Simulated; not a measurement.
## (CdS)2(MgS)2 [0001] superlattice, started as wurtzite: phonon inputs changed

Wanted: the effect of changed and faulty phonon settings on (CdS)2(MgS)2 [0001] superlattice, started as wurtzite.

Program: an electronic-structure code. Level of theory: DFT PBEsol, scalar-relativistic, plane waves, PAW. Results are calculated unless marked as measured.

The structure was built from a prototype and need not be the compound's stable phase.

## Step 1: The starting structure

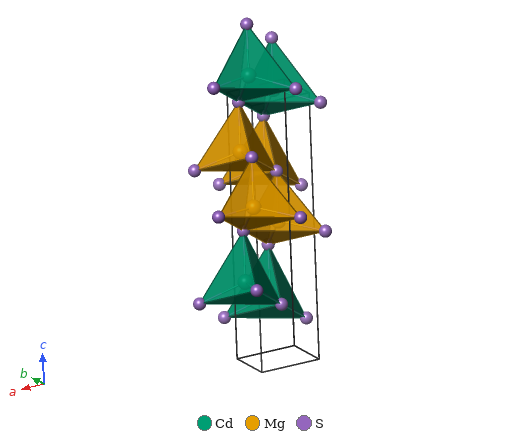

Start, viewed from a free direction; cadmium teal, magnesium orange, sulfur purple. 1×2×1 cells are drawn. Some periodic images of atoms are drawn too.

## Step 2: Modes at Γ

The cell comes from relaxations at this level that are not shown. The zone centre is the only wavevector solved here; it holds the modes that light can see, as far as symmetry allows. The response to a homogeneous field gives the Born charges and the dielectric tensor, and its change with displacement the Raman tensors.

Contents of input.yaml:

```yaml
crystal:
  lattice:
    - [4.0771387864, 0.0, 0.0]
    - [-2.0385693932, 3.5309057638, 0.0]
    - [0.0, 0.0, 13.1335113632]
  atoms:
    - { symbol: Cd, position: [0.3333333333, 0.6666666667, -0.0038545991] }
    - { symbol: Cd, position: [0.6666666667, 0.3333333333, 0.2544814727] }
    - { symbol: Mg, position: [0.3333333333, 0.6666666667, 0.5018191594] }
    - { symbol: Mg, position: [0.6666666667, 0.3333333333, 0.7435308425] }
    - { symbol: S, position: [0.3333333333, 0.6666666667, 0.1885299746] }
    - { symbol: S, position: [0.6666666667, 0.3333333333, 0.4469010346] }
    - { symbol: S, position: [0.3333333333, 0.6666666667, 0.6881976164] }
    - { symbol: S, position: [0.6666666667, 0.3333333333, 0.9303944989] }
kpoints:
  mp_grid: { grid: [6, 6, 2] }
hamiltonian:
  xc: pbesol
scf:
  occupations: { method: fixed }
output:
  eigenvalues: true
phonons:
  method: dfpt
  dielectric: true
  rigid_motions: translations
  raman: true
```

On the command line:

```bash
$ dft run input.yaml --threads 8 --pin off --max-ram 14336MiB --backend cpu --events-out ev --progress --plain --runs-dir out
```

Numbers of over 12 decimals in the logs are rounded to 6 here.

The log of the run:

```text
Engine: dft, x86_64-unknown-linux-gnu
Pseudopotentials: kind: paw
Pseudopotential: Cd, paw, valence charge 20, recommended cutoff 420 eV (normal), Cd.paw
Pseudopotential: Mg, paw, valence charge 10, recommended cutoff 420 eV (normal), Mg.paw
Pseudopotential: S, paw, valence charge 6, recommended cutoff 420 eV (normal), S.paw
Functional definition: PBEsol
  exchange = pbesol_x
  correlation = pbesol_c
Crystal: 8 atoms, lattice volume = 189.070 Å³
Basis set: ecut = 420 eV, 3655 PW (Γ), exchange–correlation on 60×60×180 points (8 copies of the dense FFT grid, shifted against one another)
Bands: 51, of which v1, the nominal top of the filled ones, is band 42 counted from 1 (41 counted from 0)
Symmetry: 6 space group operations
k-points: 26 of 72 (irreducible under 2 space group operations, time reversal used)
Non-local potential: Cd, projectors of the file, l = 0: 3, l = 1: 2, l = 2: 2, l = 3: 1
Non-local potential: Mg, projectors of the file, l = 0: 3, l = 1: 2, l = 2: 1
Non-local potential: S, projectors of the file, l = 0: 2, l = 1: 2, l = 2: 2
PAW form: soft (Blöchl's): semilocal exchange-correlation on the pseudo side does not see the compensation charge
PAW frozen core: Cd, regenerated for the run's functional, and the local potential with it (the file was generated under x = pbe(κ = 0.804, μ = 0.219515), c = pbe(β = 0.066725))
PAW frozen core: Mg, regenerated for the run's functional, and the local potential with it (the file was generated under x = pbe(κ = 0.804, μ = 0.219515), c = pbe(β = 0.066725))
PAW frozen core: S, regenerated for the run's functional, and the local potential with it (the file was generated under x = pbe(κ = 0.804, μ = 0.219515), c = pbe(β = 0.066725))
PAW one-centre angular grid: Cd, 590 points (default); XC on 64 Gauss nodes
PAW one-centre angular grid: Mg, 110 points (default); XC on 64 Gauss nodes
PAW one-centre angular grid: S, 110 points (default); XC on 64 Gauss nodes
Initial density: superposition of atomic densities (neutral atoms: chi_scale 0, normalization atom), corrected by the library's trained network
Initial wavefunctions: pseudopotential atomic-orbital guess
Functional: x = pbesol(κ = 0.804, μ = 0.123457), c = pbesol(β = 0.046)
SCF iter   1: F=—  HF=-23740.005529 eV  |F-HF|=—  |Δ(HF+E_count)|=         —  Δρ=4.53e-3  dr2=7.67e-2  ethr=1.77e-3  ⟨swp⟩=5.0  Hψ=4112  notcnv=0  defer=171
preconditioner: auto → Resta (q_TF=auto, 2.383 Å⁻¹)  ε∞=4.3  [insulator: Δε(μ)=1.643 eV  Ē_g=10.716 eV  n_scr=50 (ndim 8)  ℏωp=19.5 eV  f_vac=0.078  ε∞_Penn≈4.3]
SCF iter   2: F=—  HF=-23739.988885 eV  |F-HF|=—  |Δ(HF+E_count)|=   1.66e-2  Δρ=1.73e-3  dr2=1.28e-2  ethr=9.13e-5  ⟨swp⟩=2.8  Hψ=2163  notcnv=0  defer=182
SCF iter   3: F=—  HF=-23739.985798 eV  |F-HF|=—  |Δ(HF+E_count)|=   3.09e-3  Δρ=5.03e-4  dr2=9.02e-4  ethr=1.53e-5  ⟨swp⟩=2.2  Hψ=1723  notcnv=0  defer=182
SCF iter   4: F=—  HF=-23739.985805 eV  |F-HF|=—  |Δ(HF+E_count)|=   7.07e-6  Δρ=2.13e-4  dr2=1.26e-4  ethr=1.07e-6  ⟨swp⟩=2.3  Hψ=1826  notcnv=0  defer=182
SCF iter   5: F=—  HF=-23739.985822 eV  |F-HF|=—  |Δ(HF+E_count)|=   1.76e-5  Δρ=6.23e-5  dr2=9.33e-6  ethr=1.50e-7  ⟨swp⟩=2.0  Hψ=2157  notcnv=0  defer=142
SCF iter   6: F=—  HF=-23739.985811 eV  |F-HF|=—  |Δ(HF+E_count)|=   1.13e-5  Δρ=2.42e-5  dr2=1.29e-6  ethr=1.11e-8  ⟨swp⟩=2.0  Hψ=2157  notcnv=0  defer=98
SCF iter   7: F=—  HF=-23739.985875 eV  |F-HF|=—  |Δ(HF+E_count)|=   6.36e-5  Δρ=6.20e-6  dr2=1.01e-7  ethr=1.54e-9  ⟨swp⟩=2.0  Hψ=2205  notcnv=0  defer=85
SCF iter   8: F=—  HF=-23739.985875 eV  |F-HF|=—  |Δ(HF+E_count)|=   1.49e-7  Δρ=1.66e-6  dr2=6.70e-9  ethr=1.20e-10  ⟨swp⟩=2.0  Hψ=1879  notcnv=0  defer=85
SCF iter   9: F=—  HF=-23739.985875 eV  |F-HF|=—  |Δ(HF+E_count)|=   6.33e-9  Δρ=6.08e-7  dr2=7.87e-10  ethr=7.98e-12  ⟨swp⟩=2.0  Hψ=2255  notcnv=0  defer=85
SCF iter  10: F=-23739.985875 eV  HF=-23739.985875 eV  |F-HF|=3.64e-12  |Δ(HF+E_count)|=  1.27e-10  Δρ=2.21e-7  dr2=8.78e-11  ethr=1.00e-12  ⟨swp⟩=15.0  Hψ=8562  notcnv=0
SCF 1 converged in 10 iterations: F = -23739.985875 eV  dr2 = 8.78e-11
  greatest PAW one-centre occupation: 1.000 electrons in one spin orbital (limit 2), on the Cd atom at site 1 (counted from 0), in its partial waves of l = 0
DFPT response loops at Γ: preconditioner auto → Resta (q_TF=auto, 2.383 Å⁻¹)  ε∞=5.8 (no band partly filled); β = 1.00, the filter's whole step (`scf.mixing.beta` (0.50) is not read by the response loops at its default; to damp them type it under 1.00, their step now; it binds the ground state too); Broyden in place of MSR1
── the response to a field inside a basis, on 10×10×4 k-points: an SCF that follows is theirs, and a resumed run solves both again ──
Bands: 43, of which v1, the nominal top of the filled ones, is band 42 counted from 1 (41 counted from 0)
k-points: 110
Initial density: handed on by an earlier stage of this run
Initial wavefunctions: pseudopotential atomic-orbital guess (no wavefunctions were taken with the density)
Eigensolver: Dense (110 Hₖ)
SCF iter   1: F=—  HF=-23739.726552 eV  |F-HF|=—  |Δ(HF+E_count)|=         —  Δρ=5.07e-4  dr2=1.71e-4  ethr=1.00e-1
preconditioner: auto → Resta (q_TF=auto, 2.383 Å⁻¹)  ε∞=5.6  [insulator: Δε(μ)=1.844 eV  Ē_g=9.074 eV  n_scr=50 (ndim 8)  ℏωp=19.5 eV  f_vac=0.070  ε∞_Penn≈5.6]
SCF iter   2: F=—  HF=-23739.726591 eV  |F-HF|=—  |Δ(HF+E_count)|=   3.91e-5  Δρ=2.64e-4  dr2=5.12e-5  ethr=2.04e-7
SCF iter   3: F=—  HF=-23739.726615 eV  |F-HF|=—  |Δ(HF+E_count)|=   2.33e-5  Δρ=5.47e-5  dr2=4.85e-6  ethr=6.09e-8
SCF iter   4: F=—  HF=-23739.726615 eV  |F-HF|=—  |Δ(HF+E_count)|=   5.78e-7  Δρ=1.25e-5  dr2=4.03e-7  ethr=5.77e-9
SCF iter   5: F=—  HF=-23739.726615 eV  |F-HF|=—  |Δ(HF+E_count)|=   3.65e-7  Δρ=4.33e-6  dr2=5.52e-8  ethr=4.80e-10
SCF iter   6: F=—  HF=-23739.726616 eV  |F-HF|=—  |Δ(HF+E_count)|=   7.98e-8  Δρ=9.49e-7  dr2=2.53e-9  ethr=6.58e-11
SCF iter   7: F=—  HF=-23739.726616 eV  |F-HF|=—  |Δ(HF+E_count)|=   4.12e-9  Δρ=2.75e-7  dr2=1.43e-10  ethr=3.01e-12
SCF iter   8: F=-23739.726616 eV  HF=-23739.726616 eV  |F-HF|=7.28e-12  |Δ(HF+E_count)|=  1.06e-10  Δρ=1.22e-7  dr2=2.73e-11  ethr=1.00e-12
SCF 1 converged in 8 iterations: F = -23739.726616 eV  dr2 = 2.73e-11
  greatest PAW one-centre occupation: 1.000 electrons in one spin orbital (limit 2), on the Cd atom at site 0 (counted from 0), in its partial waves of l = 0
[...]
k-point 2: bands = [... 38 lower, 4.4047, 4.7189, 4.9781, 5.1653, 8.1717, 9.1948, 9.7490, 9.9858, ... 5 higher]
  k-point 25: bands = [... 38 lower, 3.7924, 3.9907, 4.2319, 4.3792, 9.2190, 9.7605, 10.2258, 10.4060, ... 5 higher]
--- Phonons (Γ-DFPT): 16 representative perturbations + reference, on 26 of 72 k-points (Σ response iterations 54) ---
  k mesh reduced under 2 symmetry operations, with k and −k counted as one. Each operation leaves every solved perturbation unchanged. A smaller set is not considered because the run solves the response to a homogeneous field
  ASR residual: 1.294e-4 → 0.000e0 eV/Å²; symmetrization residual: 1.578e-5 eV/Å²
  ASR residual per site (eV/Å²): 2.98e-5 1.94e-5 1.29e-4 2.11e-5 1.23e-5 4.14e-5 3.85e-5 6.60e-5
  Γ frequencies (cm⁻¹): 0.00 0.00 0.00 37.49 37.49 48.22 48.22 74.59 74.59 108.21 130.49 210.63 244.96 244.96 251.59 251.59 256.95 291.56 322.59 322.59 327.07 327.07 352.70 359.72
  ε∞ (high-frequency dielectric tensor):
        5.082073     0.000000     0.000000
        0.000000     5.082073    -0.000000
        0.000000     0.000000     5.056594
  ε⁰ (static dielectric tensor: ions relaxed, cell fixed):
        7.864741     0.000000     0.000000
        0.000000     7.864741     0.000000
        0.000000     0.000000     8.381187
  ε⁰ − ε∞ (ionic part):
        2.782669     0.000000     0.000000
        0.000000     2.782669     0.000000
        0.000000     0.000000     3.324594
  softest optical mode at Γ: 37.49 cm⁻¹; the repairs (sum rule, projections) moved no ω² at Γ by more than (2.38 cm⁻¹)²
  Born effective charges Z* (e; rows j = field, columns β = displacement):
    site 0:
         2.07469   -0.00000    0.00000
        -0.00000    2.07469   -0.00000
         0.00000   -0.00000    1.96861
    site 1:
         2.09523   -0.00000    0.00000
         0.00000    2.09523   -0.00000
         0.00000   -0.00000    1.80150
    site 2:
         1.88872   -0.00000    0.00000
        -0.00000    1.88872    0.00000
         0.00000    0.00000    2.06782
    site 3:
         1.84925   -0.00000    0.00000
         0.00000    1.84925    0.00000
         0.00000    0.00000    2.37509
    site 4:
        -2.05458    0.00000   -0.00000
         0.00000   -2.05458    0.00000
        -0.00000   -0.00000   -1.83930
    site 5:
        -1.85645   -0.00000   -0.00000
         0.00000   -1.85645    0.00000
        -0.00000   -0.00000   -2.09560
    site 6:
        -1.90491    0.00000   -0.00000
         0.00000   -1.90491    0.00000
        -0.00000   -0.00000   -2.25659
    site 7:
        -2.09195   -0.00000   -0.00000
         0.00000   -2.09195   -0.00000
        -0.00000   -0.00000   -2.02152
  Z* charge neutrality: 2.670e-2 e pre-enforcement
  solved inside a basis spanned on kpoints, on 10×10×4 k-points transformed towards the longest dipole: ε∞ is read to err by 2.5e-2, Z* by 3.5e-2 e (field_mesh: kpoints solves on kpoints); Z* is corrected for what the basis lacks
  Raman tensors (in the event stream and the table raman_tensors.tsv): an entry may err by 4.5e-1 Å², one of the second-order susceptibility by 6.9e-1 pm/V (basis, points and sum rule); their sum over the sites missed zero by 4.701e-3 Å² ahead of its enforcement
  optical modes at Γ without the LO–TO term, one row a degenerate level:
      ω (cm⁻¹)  modes    IR ((D/Å)²/amu)  static Raman (Å⁴/amu)  depolarisation
         37.49      2             0.0002                 1.0990           0.750
         48.22      2             0.0198                 3.0840           0.750
         74.59      2             0.0007                 0.7249           0.750
        108.21      1             0.0465                 6.2730           0.136
        130.49      1             0.2040                 0.0052           0.197
        210.63      1             0.1277                13.0439           0.251
        244.96      2            15.7476                 2.1465           0.750
        251.59      2             0.0196                13.9634           0.750
        256.95      1            13.0591                 2.0273           0.000
        291.56      1             0.1680                 4.0901           0.141
        322.59      2             4.5018                 8.5479           0.750
        327.07      2            19.0997                 3.2165           0.750
        352.70      1             9.4605                15.5866           0.083
        359.72      1             0.0087                11.7839           0.747
  optical modes at Γ + LO–TO along q̂ = [1.0000, 0.0000, 0.0000]:
      ω (cm⁻¹)  modes    IR ((D/Å)²/amu)  static Raman (Å⁴/amu)  depolarisation
         37.49      1             0.0001                 0.5495           0.750
         37.49      1             0.0000                 0.5544           0.750
         48.22      1             0.0099                 1.5420           0.750
         48.36      1             0.0041                 1.5044           0.750
         74.59      1             0.0004                 0.3624           0.750
         74.60      1             0.0001                 0.3655           0.750
        108.21      1             0.0465                 6.2730           0.136
        130.49      1             0.2040                 0.0052           0.197
        210.63      1             0.1277                13.0439           0.251
        244.96      1             7.8738                 1.0733           0.750
        251.58      1             0.0007                 7.1169           0.750
        251.59      1             0.0098                 6.9817           0.750
        256.95      1            13.0591                 2.0273           0.000
        264.90      1             2.3748                 0.6584           0.750
        291.56      1             0.1680                 4.0901           0.141
        322.59      1             2.2509                 4.2740           0.750
        323.40      1             0.0207                 4.3331           0.750
        327.07      1             9.5498                 1.6083           0.750
        352.70      1             9.4605                15.5866           0.083
        359.72      1             0.0087                11.7839           0.747
        374.16      1            17.2942                 5.8361           0.750
  optical modes at Γ + LO–TO along q̂ = [0.0000, 1.0000, 0.0000]:
      ω (cm⁻¹)  modes    IR ((D/Å)²/amu)  static Raman (Å⁴/amu)  depolarisation
         37.49      1             0.0001                 0.5495           0.750
         37.49      1             0.0000                 0.5544           0.750
         48.22      1             0.0099                 1.5420           0.750
         48.36      1             0.0041                 1.5044           0.750
         74.59      1             0.0004                 0.3624           0.750
[...]
optical modes at Γ + LO–TO along q̂ = [0.0000, 0.0000, 1.0000]:
      ω (cm⁻¹)  modes    IR ((D/Å)²/amu)  static Raman (Å⁴/amu)  depolarisation
[...]
74.59      2             0.0007                 0.7249           0.750
        108.47      1             0.0139                 6.1174           0.150
        131.46      1             0.0634                 0.0272           0.677
        210.89      1             0.0188                12.7142           0.274
        244.96      2            15.7476                 2.1465           0.750
        251.59      2             0.0196                13.9634           0.750
        288.38      1             2.0158                 3.1512           0.226
        295.23      1             2.7740                 2.0117           0.029
        322.59      2             4.5018                 8.5479           0.750
        327.07      2            19.0997                 3.2165           0.750
        359.71      1             0.0006                11.3490           0.740
        395.18      1            18.1881                28.3921           0.294
[key lines of the parts left out:]
SCF converged after 10 iterations
Free energy (F): -23739.985875 eV
Fermi energy:    5.382883 eV
```

It took 8.8 min on 8 threads of Intel Xeon Platinum 8488C (Sapphire Rapids), shared host; peak memory 3.8 GiB.

This step gave:

| Quantity | Value |
| --- | --- |
| gap on the k-mesh | 1.771 eV |
| volume per atom | 23.63 Å³ |
| sum-rule residual before enforcement | 1.29e-4 eV/Å² |
| miss of the charge sum rule | 0.02670 e |
| estimated error of the dielectric tensor | 0.02452 |
| estimated error of the Born charges | 0.03519 e |
| point group | 3m |
| highest optical mode at the zone centre (no LO-TO term) | 359.7 cm⁻¹ |
| lowest optical zone-centre mode | 37.49 cm⁻¹ |
| mean high-frequency dielectric constant | 5.074 |
| largest Born charge (third of the trace) | -2.069 e |
| mean static dielectric constant | 8.037 |
| top of the zone-centre spectrum with the field | 395.2 cm⁻¹ |

Without the LO-TO term. Patterns of degenerate modes are one choice out of their space. Modes at Γ, with each element's share of the kinetic energy:

```
mode  frequency (cm⁻¹)  symmetry  Cd %  Mg %  S %
   1               0.0  acoustic    56    12   32
   2               0.0  acoustic    56    12   32
   3               0.0  acoustic    56    12   32
   4              37.5         E    79     1   19
   5              37.5         E    79     1   19
   6              48.2         E    24    31   45
   7              48.2         E    24    31   45
   8              74.6         E     2    43   55
   9              74.6         E     2    43   55
  10             108.2        A1    82     3   15
  11             130.5        A1    28    29   43
  12             210.6        A1    13    40   47
  13             245.0         E    21     0   79
  14             245.0         E    21     0   79
  15             251.6         E    18     0   82
  16             251.6         E    18     0   82
  17             256.9        A1    14     9   77
  18             291.6        A1     4     0   96
  19             322.6         E     0    56   44
  20             322.6         E     0    56   44
  21             327.1         E     0    56   44
  22             327.1         E     0    56   44
  23             352.7        A1     2    50   49
  24             359.7        A1     1    57   42
```

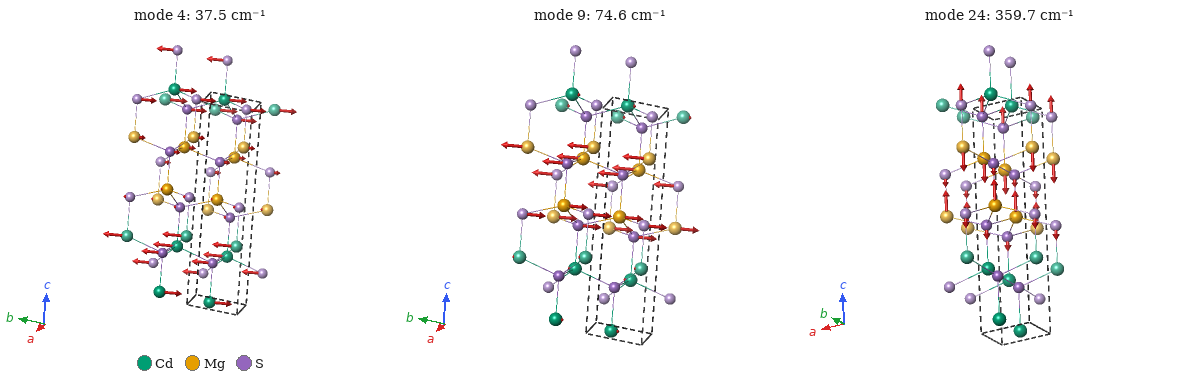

Displacement patterns of modes 4, 9 and 24 at Γ; arrows are exaggerated. 1×2×1 cells are drawn. Some periodic images of atoms are drawn too.

Before it was imposed, the acoustic sum rule was missed by 1.3e-4 eV/Å² and the charge sum rule by 0.027 e. Small misses are needed for a sound result but don't prove that mesh and cutoff are converged. The lowest optical mode is real, 37.5 cm⁻¹.

The log warns of the k mesh: “the force constants stand on the 6×6×2 k-mesh, whose period is 11.03 times the interband length at k = (0.0000, 0.0000, 0.0000), direct gap 1.771 eV, under 14: take them and everything formed from them as unconverged”.

(Part 1 of 2 ends here.)

[Logs are printed without paths, hosts, clocks, repeated set-up lines and the standing remarks that a program may print on its own settings, such as how far it seeks lower states.]

[Hosts, paths, dates, database ids (printed as entryN), source tags and the programs' standing remarks are cut or masked in the printed files.]
